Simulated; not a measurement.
## SnS2/SnS2 (1T multilayer): converging the G0W0 gap

How do accuracy and time trade against each other in G0W0 on SnS2/SnS2 (1T multilayer)?

Main program and level: unnamed code; G0W0 on PBE, plane waves, PAW; PAW set soft_1.

**1. Set-up**

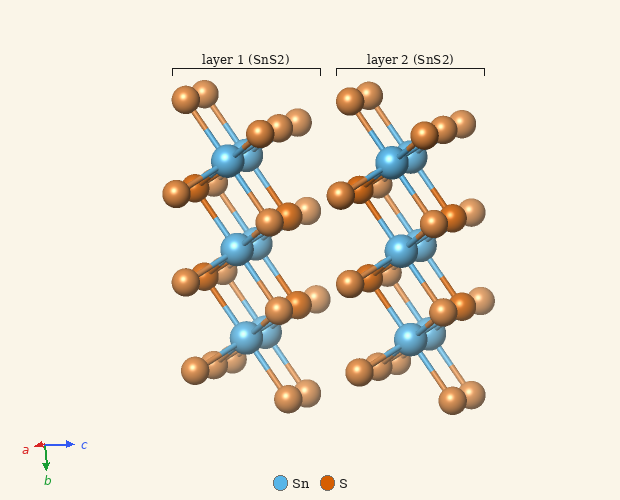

Start, viewed from the side, with the c axis across the page; tin blue, sulfur orange. 1×2×1 cells are drawn. Some periodic images of atoms are drawn too.

The cell holds 6 atoms: 2 Sn and 4 S. Its edges and angles: a = 3.669 Å, b = 3.669 Å, c = 40.700 Å, α = 90.0°, β = 90.0°, γ = 120.0°. Regions: layer 1 (SnS2), 3 atoms (1 Sn and 2 S); layer 2 (SnS2), 3 atoms (1 Sn and 2 S). Vacuum lies along c.

The structure was relaxed with PBE-D3(BJ). The runs that relaxed it are not among those shown. The Coulomb interaction is cut off across the vacuum.

**2. 252 empty bands, screening to 38 eV**

Now the one-shot GW correction: screening in the RPA, then the self-energy of the levels asked for. This step takes PAW set soft_1 files.

input.yaml reads:

```yaml
crystal:
  lattice:
    - [3.6694479733, 0.0, 0.0]
    - [-1.8347239866, 3.1778351627, 0.0]
    - [0.0, 0.0, 40.7]
  atoms:
    - { symbol: Sn, position: [0.0, 0.0, 0.4286956786] }
    - { symbol: S, position: [0.3333333333, 0.6666666667, 0.4650319667] }
    - { symbol: S, position: [0.6666666667, 0.3333333333, 0.3923029132] }
    - { symbol: Sn, position: [0.0, 0.0, 0.5713043214] }
    - { symbol: S, position: [0.3333333333, 0.6666666667, 0.6076970868] }
    - { symbol: S, position: [0.6666666667, 0.3333333333, 0.5349680333] }
  periodic: [true, true, false]
kpoints:
  mp_grid: { grid: [6, 6, 1] }
hamiltonian:
  xc: pbe
  pseudopotentials: { kind: paw, paw: { folder: soft_1 } }
scf:
  occupations: { method: fixed }
gw:
  n_empty_bands: 252
  ecut_chi: 38
  qp_bands: [v2, c2]
  qp_kpoints: band_edges
  screening: { model: contour_deformation }
```

Started as:

```bash
dft run input.yaml --threads 3 --pin off --max-ram 92160MiB --backend cuda --events-out ev --progress --plain --runs-dir out --devices 1 --max-vram 13GiB
```

Numbers of over 12 decimals in the logs are rounded to 6 here.

The program printed:

```text
GPUs: using 1 of 1 available (devices: 1).
Engine: dft, x86_64-unknown-linux-gnu
Pseudopotentials: kind: paw
Pseudopotential: Sn, paw, valence charge 14, recommended cutoff 420 eV (normal), soft_1/Sn.paw
Pseudopotential: S, paw, valence charge 6, recommended cutoff 420 eV (normal), soft_1/S.paw
Functional definition: PBE
  parameter kappa = 0.804
  parameter beta = 0.066725
  exchange = pbe_x(kappa = kappa, mu = beta*pi^2/3)
  correlation = pbe_c(beta = beta)
device memory: the entry about to start is reckoned to put 4.3 GiB on a device that reports 30.5 GiB free (of which the cap on the GPU budget leaves the run 13.0 GiB)
GPU FFT provider: cuFFT
GPU libraries: cuBLAS 13.8.2, cuFFT 12.4.0, cuSOLVER 12.3.4
Crystal: 6 atoms, lattice volume = 474.599 Å³
Basis set: ecut = 420 eV, 9221 PW (Γ)
Bands: 32, of which v1, the nominal top of the filled ones, is band 26 counted from 1 (25 counted from 0)
Symmetry: 12 space group operations
Space group: P-3m1 (ITA 164), of the structure as read, at distance tolerance 7.8e-5 Å
k-points: 7 of 36
Non-local potential: Sn, projectors of the file, l = 0: 2, l = 1: 2, l = 2: 2, l = 3: 1
Non-local potential: S, projectors of the file, l = 0: 2, l = 1: 2, l = 2: 1
PAW form: soft (Blöchl's): semilocal exchange-correlation on the pseudo side does not see the compensation charge
PAW one-centre angular grid: Sn, 590 points (default); XC on 64 Gauss nodes
PAW one-centre angular grid: S, 110 points (default); XC on 64 Gauss nodes
Initial density: superposition of atomic densities (neutral atoms: chi_scale 0, normalization atom)
Initial wavefunctions: pseudopotential atomic-orbital guess
GPU buffer pool allocated for 180000 grid points (all kernels)
GPU transforms: local potential and band sums: pruned to the plane-wave sphere, on 25×25×288
Functional: x = pbe(κ = 0.804, μ = 0.219515), c = pbe(β = 0.066725)
SCF iter   1: F=—  HF=-15660.061582 eV  |F-HF|=—  |Δ(HF+E_count)|=         —  Δρ=2.17e-2  dr2=3.57e0  ethr=3.10e-3  ⟨swp⟩=8.0  Hψ=1206  notcnv=0  defer=28
preconditioner: auto → Resta (q_TF=auto, 1.887 Å⁻¹)  ε∞=1.7  [insulator: Δε(μ)=1.998 eV  Ē_g=15.176 eV  n_scr=24 (ndim 8)  ℏωp=12.3 eV  f_vac=0.692  ε∞_Penn≈1.7  vacuum switching on, ρ_ref=1.7e-2 e/Å³]
SCF iter   2: F=—  HF=-15659.075956 eV  |F-HF|=—  |Δ(HF+E_count)|=   9.86e-1  Δρ=9.09e-3  dr2=3.44e-1  ethr=3.10e-3  ⟨swp⟩=4.6  Hψ=597  notcnv=0  defer=28
SCF iter   3: F=—  HF=-15659.030103 eV  |F-HF|=—  |Δ(HF+E_count)|=   4.59e-2  Δρ=4.39e-3  dr2=6.18e-2  ethr=6.61e-4  ⟨swp⟩=3.7  Hψ=391  notcnv=0  defer=28
SCF iter   4: F=—  HF=-15659.034427 eV  |F-HF|=—  |Δ(HF+E_count)|=   4.32e-3  Δρ=1.14e-3  dr2=1.90e-2  ethr=1.19e-4  ⟨swp⟩=3.7  Hψ=495  notcnv=0  defer=28
SCF iter   5: F=—  HF=-15659.037794 eV  |F-HF|=—  |Δ(HF+E_count)|=   3.37e-3  Δρ=1.04e-3  dr2=4.16e-2  ethr=3.66e-5  ⟨swp⟩=4.4  Hψ=388  notcnv=0  defer=28
SCF iter   6: F=—  HF=-15659.033242 eV  |F-HF|=—  |Δ(HF+E_count)|=   4.55e-3  Δρ=2.94e-4  dr2=2.62e-3  ethr=3.66e-5  ⟨swp⟩=3.1  Hψ=281  notcnv=0  defer=28
SCF iter   7: F=—  HF=-15659.033209 eV  |F-HF|=—  |Δ(HF+E_count)|=   3.28e-5  Δρ=6.85e-5  dr2=4.16e-5  ethr=5.04e-6  ⟨swp⟩=3.0  Hψ=341  notcnv=0  defer=28
SCF iter   8: F=—  HF=-15659.033241 eV  |F-HF|=—  |Δ(HF+E_count)|=   3.15e-5  Δρ=5.47e-5  dr2=2.23e-5  ethr=8.01e-8  ⟨swp⟩=3.4  Hψ=501  notcnv=0  defer=28
SCF iter   9: F=—  HF=-15659.033243 eV  |F-HF|=—  |Δ(HF+E_count)|=   2.12e-6  Δρ=4.69e-5  dr2=9.05e-6  ethr=4.29e-8  ⟨swp⟩=2.9  Hψ=447  notcnv=0  defer=28
SCF iter  10: F=—  HF=-15659.033240 eV  |F-HF|=—  |Δ(HF+E_count)|=   2.80e-6  Δρ=2.51e-5  dr2=3.33e-6  ethr=1.74e-8  ⟨swp⟩=2.9  Hψ=435  notcnv=0  defer=28
SCF iter  11: F=—  HF=-15659.033239 eV  |F-HF|=—  |Δ(HF+E_count)|=   1.33e-6  Δρ=3.66e-6  dr2=1.48e-7  ethr=6.41e-9  ⟨swp⟩=2.3  Hψ=387  notcnv=0  defer=28
SCF iter  12: F=-15659.033239 eV  HF=-15659.033239 eV  |F-HF|=4.92e-8  |Δ(HF+E_count)|=   3.54e-8  Δρ=1.81e-6  dr2=5.09e-8  ethr=1.92e-10  ⟨swp⟩=24.6  Hψ=1670  notcnv=0
SCF 1 converged in 12 iterations: F = -15659.033239 eV  dr2 = 5.09e-8
  greatest PAW one-centre occupation: 0.993 electrons in one spin orbital (limit 2), on the Sn atom at site 3 (counted from 0), in its partial waves of l = 2
device memory: the entry about to start is reckoned to put 5.6 GiB (of the 5.6 GiB reckoned in all, the device holds 0.1 GiB already) on a device that reports 29.5 GiB free (of which the cap on the GPU budget leaves the run 13.0 GiB)
NSCF: frozen V_eff on 7 k-points
the band table was solved once the SCF had ended and its energy, with any forces and stress, was formed, with the checks that follow a solve (1481 applications of the Hamiltonian). They found nothing against the state; the energy, forces and stress were not computed again (output.eigenvalues in the input reference)
device memory: the entry about to start is reckoned to put 5.0 GiB on a device that reports 29.2 GiB free (of which the cap on the GPU budget leaves the run 13.0 GiB)
NSCF: frozen V_eff on 7 k-points
G₀W₀ screening: q 1/7
[... further progress lines ...]
SCF converged after 12 iterations
Free energy (F): -15659.033239 eV
Harris-Foulkes:  -15659.033239 eV  (|F-HF|=4.92e-8)
Internal energy: -15659.033239 eV  (E = F + TS)
E sigma→0 (E₀):  -15659.033239 eV
Fermi energy:    -6.739319 eV
--- Per-component energies (eV) ---
  E_band       = -918.558925
  E_kinetic    = 757.797532
  E_local      = -141501.777468  (includes V_loc(G=0)·N_el)
  E_nonlocal   = 428.750141
  E_hartree    = 70288.809798
  E_xc         = -604.571003
  E_vxc        = -488.045416  (∫ρ·V_xc dr)
  E_paw        = -11178.214352  (= ΣΔE_a)
  E_vpaw       = -692.956141  (= ΣTr[D̂ρ^β])
  E_aug_tail   = 0.000589  (compensation charges beyond the density's cutoff)
  E_ewald      = 66150.171524
  E_smearing   = -0.000000  (= −TS)
  E_closure    = -0.000000  (closes the sum)
  Σ components = -15659.033239   (vs F -15659.033239, Δ=0.00e0)
--- Band table (eV; the first three rows and the last of 7) ---
  k-point 0: bands = [... 22 lower, -6.9275, -6.9275, -6.8512, -6.8512, -4.5598, -3.9084, -2.9590, -2.9227, ... 2 higher]
  k-point 1: bands = [... 22 lower, -7.6882, -6.9200, -6.8652, -6.7393, -3.9404, -3.7449, -2.1456, -1.9345, ... 2 higher]
  k-point 2: bands = [... 22 lower, -7.4795, -7.0594, -7.0504, -6.8639, -4.8180, -4.5407, -1.9031, -1.7704, ... 2 higher]
  k-point 6: bands = [... 22 lower, -7.7312, -7.7312, -7.1410, -7.1410, -4.4156, -3.8541, -0.9771, -0.9771, ... 2 higher]
--- G₀W₀: contour deformation, 6 samples at zero and on the imaginary axis and 1 off it, 36 q-points, 252 empty bands' worth ---
  eigenvalues of the whole cell's RPA ε∞ on this k-mesh (on a slab, of 1 + 4πα/V) = 1.2334, 3.2049, 3.2049; static W/v taken at q = 0 is 0.474207
  bands read: the sum over 278 bands ends inside a degenerate multiplet in 1 slot, whose members it reads at an even weight; the widest, k=6: bands 278 to 279 (counted from 1) at 1/2 each
  gw.qp_kpoints: band_edges: 7 of 7 stored k-points solved, in 1 pass; an edge of the gap read off the rows below is read off those points alone
    ik  band        ε_KS         Σx   Σc(E_QP)       V_xc       Z   E_QP_lin       E_QP  E_QP is
     0    25     -6.8512   -18.2898     2.2187   -15.9516  0.7391    -6.9709    -6.9706  root
     0    26     -6.8512   -18.2898     2.2187   -15.9516  0.7391    -6.9709    -6.9706  root
     0    27     -4.5598   -11.5973    -2.7806   -15.2971  0.7804    -3.6257    -3.6407  root
     0    28     -3.9084   -11.8971    -2.9184   -15.8438  0.7695    -2.8549    -2.8801  root
     1    25     -6.8652   -18.1695     2.2728   -15.7627  0.7372    -6.9997    -6.9993  root
     1    26     -6.7393   -18.2539     2.2217   -15.9195  0.7403    -6.8522    -6.8519  root
     1    27     -3.9404   -11.6856    -2.9748   -15.7269  0.7615    -2.8446    -2.8740  root
     1    28     -3.7449   -11.8740    -3.0599   -16.0297  0.7572    -2.6157    -2.6491  root
     2    25     -7.0504   -18.0777     2.3455   -15.5581  0.7337    -7.2253    -7.2246  root
     2    26     -6.8639   -18.2093     2.2724   -15.7942  0.7380    -7.0071    -7.0066  root
     2    27     -4.8180   -10.8860    -2.7745   -14.6102  0.7689    -3.8506    -3.8682  root
     2    28     -4.5407   -10.7292    -2.9307   -14.6351  0.7668    -3.5435    -3.5655  root
     3    25     -7.1596   -18.0579     2.3879   -15.4776  0.7316    -7.3530    -7.3520  root
     3    26     -6.9530   -18.2006     2.3049   -15.7371  0.7365    -7.1122    -7.1116  root
     3    27     -5.2194   -10.7424    -2.6834   -14.3285  0.7709    -4.3023    -4.3167  root
     3    28     -5.0686   -10.8980    -2.6603   -14.4645  0.7703    -4.1472    -4.1624  root
     4    25     -7.2026   -17.7997     2.5662   -14.9912  0.7301    -7.4465    -7.4449  root
     4    26     -6.7832   -18.1591     2.4477   -15.5383  0.7363    -6.9570    -6.9563  root
     4    27     -3.9199   -11.8395    -2.9934   -15.9303  0.7539    -2.7877    -2.8225  root
     4    28     -3.9067   -11.6487    -3.0514   -15.7983  0.7538    -2.7730    -2.8086  root
     5    25     -7.1513   -17.8181     2.4817   -15.1196  0.7309    -7.3693    -7.3681  root
     5    26     -7.0268   -18.0612     2.5395   -15.2991  0.7314    -7.2506    -7.2493  root
     5    27     -4.4236   -11.3333    -2.8222   -15.1726  0.7607    -3.3822    -3.4065  root
     5    28     -4.2592   -11.4151    -2.9239   -15.3849  0.7576    -3.1846    -3.2133  root
     6    25     -7.1410   -17.9407     2.5283   -15.1893  0.7299    -7.3654    -7.3640  root
     6    26     -7.1410   -17.9407     2.5283   -15.1893  0.7299    -7.3654    -7.3640  root
     6    27     -4.4156   -10.8551    -2.8937   -14.7455  0.7616    -3.3960    -3.4189  root
     6    28     -3.8541   -11.4887    -3.1640   -15.7577  0.7468    -2.7078    -2.7491  root
```

It took 39 s on 1 × NVIDIA H100 80GB HBM3 (shared by 6 runs) with 3 threads of AMD EPYC 7R13 (Zen 3), shared host; peak memory 1.6 GiB.

Reading the cycles: dr2 is the Hartree energy of the density residual (eV), the measure of convergence; HF is the Harris–Foulkes estimate of the energy, which meets the free energy F at convergence.

Numbers from this step:

| Property | Result |
| --- | --- |
| bands summed | 278 |
| plane waves in the screening matrix | 227 |
| q-points in the mesh | 36 |
| G0W0 gap on the mesh | 2.535 eV |
| k of the valence top | 0, 0.1667, 0 |
| k of the conduction bottom | 0, -0.5, 0 |
| starting gap on the mesh | 1.520 eV |
| Z at the valence top | 0.7403 |
| Z at the conduction bottom | 0.7709 |
| least direct G0W0 gap on the computed points | 2.795 eV |

The gap on the mesh goes from 1.52 eV to 2.54 eV, a correction of +1.02 eV. Between the two edge states, bare exchange in place of the xc potential would open the gap by 5.92 eV, and correlation takes back 4.91 eV.

**3. 631 empty bands, screening to 70 eV**

Bands and screening cutoff are moved together, since each hides the error of the other.

Changes to input.yaml since step 2:

```diff
@@ -20,5 +20,6 @@
   occupations: { method: fixed }
+  convergence: { dr2_threshold: 1.0e-10 }
 gw:
-  n_empty_bands: 252
-  ecut_chi: 38
+  n_empty_bands: 631
+  ecut_chi: 70.0
   qp_bands: [v2, c2]
```

The program printed:

```text
GPUs: using 1 of 1 available (devices: 1).
[...]
GPU FFT provider: cuFFT
GPU libraries: cuBLAS 13.8.2, cuFFT 12.4.0, cuSOLVER 12.3.4
Crystal: 6 atoms, lattice volume = 474.599 Å³
Basis set: ecut = 420 eV, 9221 PW (Γ)
Bands: 32, of which v1, the nominal top of the filled ones, is band 26 counted from 1 (25 counted from 0)
[... 1 set-up line as in the run before ...]
[...]
k-points: 7 of 36
[...]
GPU buffer pool allocated for 180000 grid points (all kernels)
[...]
SCF iter   1: F=—  HF=-15660.061582 eV  |F-HF|=—  |Δ(HF+E_count)|=         —  Δρ=2.17e-2  dr2=3.57e0  ethr=3.10e-3  ⟨swp⟩=8.0  Hψ=1206  notcnv=0  defer=28
[...]
SCF iter  14: F=-15659.033239 eV  HF=-15659.033239 eV  |F-HF|=7.46e-11  |Δ(HF+E_count)|=  3.07e-10  Δρ=1.01e-7  dr2=5.22e-11  ethr=1.00e-12  ⟨swp⟩=25.4  Hψ=1839  notcnv=0
SCF 1 converged in 14 iterations: F = -15659.033239 eV  dr2 = 5.22e-11
[...]
NSCF: frozen V_eff on 7 k-points
[...]
G₀W₀ screening: q 1/7
[... further progress lines ...]
SCF converged after 14 iterations
Free energy (F): -15659.033239 eV
[...]
Internal energy: -15659.033239 eV  (E = F + TS)
E sigma→0 (E₀):  -15659.033239 eV
Fermi energy:    -6.739415 eV
[...]
--- Band table (eV; the first three rows and the last of 7) ---
  k-point 0: bands = [... 22 lower, -6.9276, -6.9276, -6.8513, -6.8513, -4.5599, -3.9085, -2.9591, -2.9228, ... 2 higher]
  k-point 1: bands = [... 22 lower, -7.6883, -6.9201, -6.8653, -6.7394, -3.9405, -3.7450, -2.1457, -1.9346, ... 2 higher]
  k-point 2: bands = [... 22 lower, -7.4796, -7.0595, -7.0505, -6.8639, -4.8181, -4.5408, -1.9032, -1.7705, ... 2 higher]
  k-point 6: bands = [... 22 lower, -7.7312, -7.7312, -7.1411, -7.1411, -4.4157, -3.8542, -0.9772, -0.9772, ... 2 higher]
[...]
0    25     -6.8513   -18.2897     1.9349   -15.9516  0.7308    -7.2584    -7.2545  root
     0    26     -6.8513   -18.2897     1.9349   -15.9516  0.7308    -7.2584    -7.2545  root
     0    27     -4.5599   -11.5973    -3.0692   -15.2971  0.7739    -3.9231    -3.9294  root
     0    28     -3.9085   -11.8971    -3.2384   -15.8438  0.7629    -3.1896    -3.2002  root
     1    25     -6.8653   -18.1695     1.9906   -15.7627  0.7290    -7.2858    -7.2816  root
     1    26     -6.7394   -18.2538     1.9310   -15.9195  0.7320    -7.1464    -7.1427  root
     1    27     -3.9405   -11.6856    -3.3109   -15.7269  0.7549    -3.1980    -3.2102  root
     1    28     -3.7450   -11.8740    -3.4016   -16.0297  0.7504    -2.9764    -2.9909  root
[...]
6    25     -7.1411   -17.9407     2.2625   -15.1893  0.7230    -7.6367    -7.6299  root
     6    26     -7.1411   -17.9407     2.2625   -15.1893  0.7230    -7.6367    -7.6299  root
     6    27     -4.4157   -10.8551    -3.2036   -14.7455  0.7557    -3.7193    -3.7289  root
     6    28     -3.8542   -11.4887    -3.4941   -15.7577  0.7402    -3.0618    -3.0793  root
```

Elapsed: 62 s, on 1 × NVIDIA H100 80GB HBM3 (shared by 6 runs) with 3 threads; peak memory 2.4 GiB.

This step gave:

| Quantity | Value |
| --- | --- |
| bands summed | 657 |
| plane waves in the screening matrix | 673 |
| q-points in the mesh | 36 |
| G0W0 gap on the mesh | 2.530 eV |
| k of the valence top | 0, 0.1667, 0 |
| k of the conduction bottom | 0, -0.5, 0 |
| starting gap on the mesh | 1.520 eV |
| Z at the valence top | 0.7320 |
| Z at the conduction bottom | 0.7653 |
| least direct G0W0 gap on the computed points | 2.775 eV |

Against the run with 6×6×1 mesh, 252 empty bands, screening to 38 eV, PAW set soft_1 files, the gap moves by −0.005 eV.

**4. Convergence and cost**

Times are wall times on 1 × NVIDIA H100 80GB HBM3 (shared by 6 runs) with 3 threads of AMD EPYC 7R13 (Zen 3), shared host, good to a factor of about two.

| mesh | files | frequency | bands summed | cutoff (eV) | start (eV) | G0W0 (eV) | time | host memory (GiB) |
| --- | --- | --- | --- | --- | --- | --- | --- | --- |
| 6×6×1 | PAW set soft_1 | contour deformation | 278 | 38 | 1.520 | 2.535 | 39 s | 1.6 |
| 6×6×1 | PAW set soft_1 | contour deformation | 657 | 70 | 1.520 | 2.530 | 62 s | 2.4 |

How the two edges are built up, in eV (the quasiparticle level is the starting level plus Σx plus Σc less Vxc):

| run | edge | start | Σx | Σc | Vxc | Z | QP |
| --- | --- | --- | --- | --- | --- | --- | --- |
| 278 bands | valence top | -6.74 | -18.25 | 2.22 | -15.92 | 0.74 | -6.85 |
| 278 bands | conduction bottom | -5.22 | -10.74 | -2.68 | -14.33 | 0.77 | -4.32 |
| 657 bands | valence top | -6.74 | -18.25 | 1.93 | -15.92 | 0.73 | -7.14 |
| 657 bands | conduction bottom | -5.22 | -10.74 | -2.98 | -14.33 | 0.77 | -4.61 |

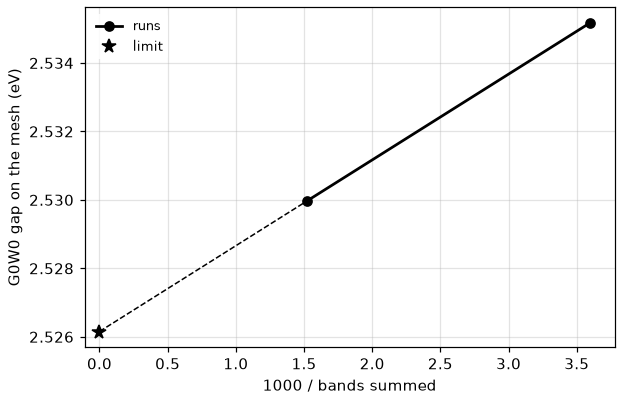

The gap against one over the number of bands; the dashed line carries the two highest rungs to the limit.

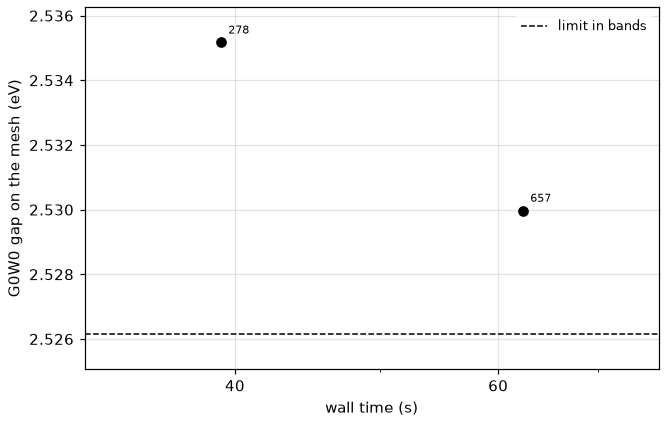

Result against wall time.

**5. What came out**

```yaml
278_bands_38_ev: 2.535 eV
657_bands_70_ev: 2.530 eV
estimated_limit_in_bands_and_cutoff: 2.53 eV
mesh_and_start: 6×6×1, PBE
```

A line in one over the bands through the two rungs gives 2.53 eV, −0.004 eV from the top rung; with two points alone it is an unchecked estimate. The rungs stand 0.01 eV (278 bands) and 0.00 eV (657 bands) from it. From 278 to 657 bands the gap moves by −0.01 eV. Σc changes by −0.29 eV at the valence top and −0.30 eV at the conduction bottom, so the levels themselves move more than the gap between them. The mesh in the plane is coarse for a sheet; gap and any exciton binding can still move on denser ones. The many-body steps are scalar-relativistic: spin-orbit coupling is not in them.

[Paths, hosts, dates, memory and timing lines, banners, echoed tables and standing remarks are left out of the program output.]

[Logs are printed without paths, hosts, clocks, repeated set-up lines and the standing remarks that a program may print on its own settings, such as how far it seeks lower states.]

[Runs of the session that timed out or met a known fault of the program may be left out.]

[Cells called generated may have been cut or substituted from an entry of the Crystallography Open Database or the Materials Project.]

[Hosts, paths, dates, database ids (printed as entryN), source tags and the programs' standing remarks are cut or masked in the printed files.]
